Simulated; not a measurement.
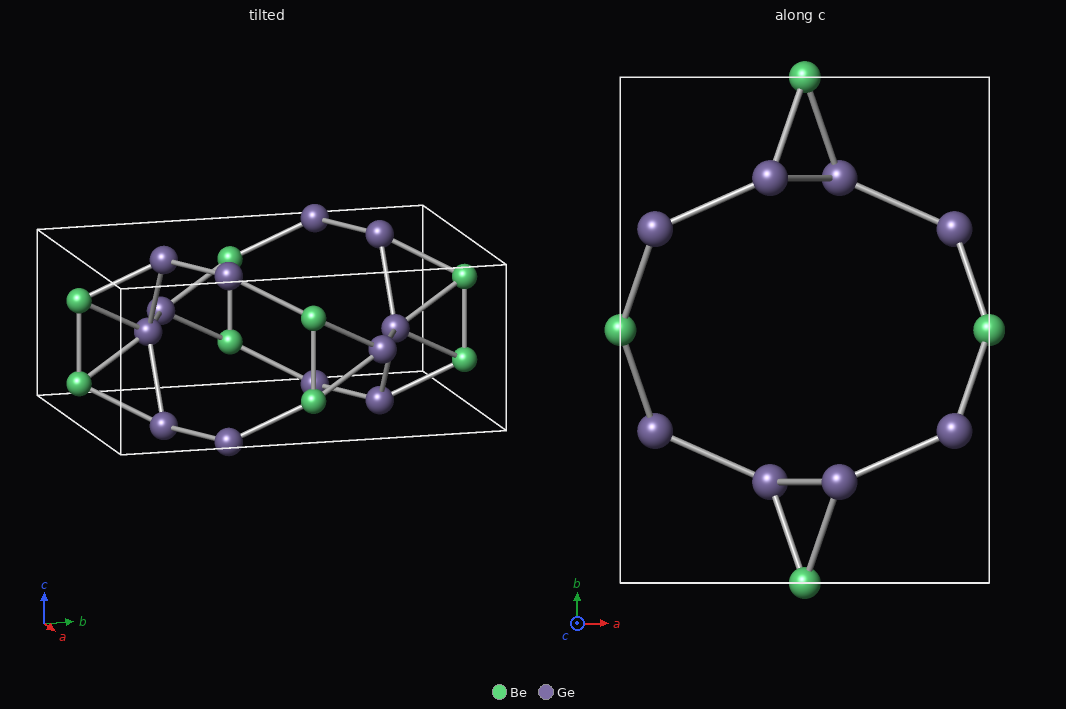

A ball-and-stick rendering, viewed slightly off an axis and along the c axis. The wireframe shows the conventional unit cell. Cell: a = 7.23 Å, b = 9.92 Å, c = 4.19 Å, α = 90.00°, β = 90.00°, γ = 90.00°.

The initial geometry was a random cell made by a generator, so it need not be a real form of the compound. Earlier steps of the study, as a rule a relaxation of our own, may have changed the cell and positions, so they can lie some per cent off the listed ones. It was the input of a calculation with the program.

**Give a description of the structure.**

The stoichiometry is BeGe2. The atoms follow space group Cccm (No. 66); the Bravais lattice is base-centred orthorhombic. One cell contains 4 Be, 8 Ge, 12 atoms in all. Each Be atom has four Ge and two Be (about 2.3 Å to Ge, 2.1 Å to Be) around it. Ge is linked to three Ge and two Be (about 2.5 Å to Ge, 2.3 Å to Be). The bonds build a three-dimensional framework.

Computational set-up: DFT PBE, scalar-relativistic, plane waves, PAW, E_cut = 420 eV, k-points about 0.15 Å⁻¹ apart, Gaussian smearing of 0.1 eV, no spin polarisation.

**How large a gap does the method give, if there is one?**

A metal: bands cross the Fermi level.

**Give the Bader charge of each element.**

Be +1.34 e; Ge -0.67 e.

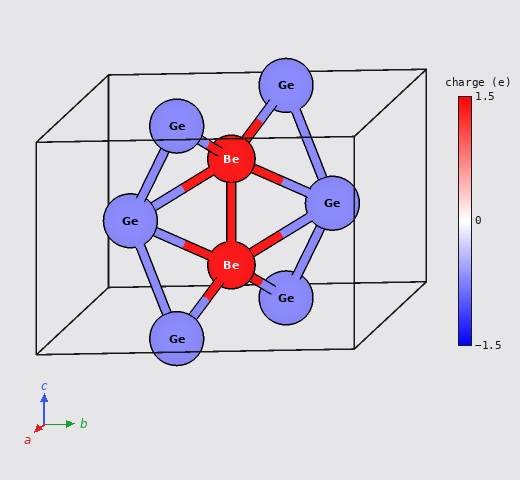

The atoms coloured by those charges. The run's cell of 6 atoms is drawn, so axes and origin can differ from the first picture.

**Is the structure relaxed at this level of theory?**

Yes. The largest force is 0.01 eV/Å. The pressure is 0.0 GPa, close to zero.

Run time: the PBE single point behind this (6 atoms in its input) took 2.6 min of wall time on one thread of Intel Xeon 6975P-C (Granite Rapids), with a peak memory of 1.2 GiB. The command was `dft run input.yaml --threads 1 --pin off --max-ram 2560MiB --backend cpu --events-out ev --progress --plain --runs-dir out`. The host was shared, so the time is rough. The program was a development build.
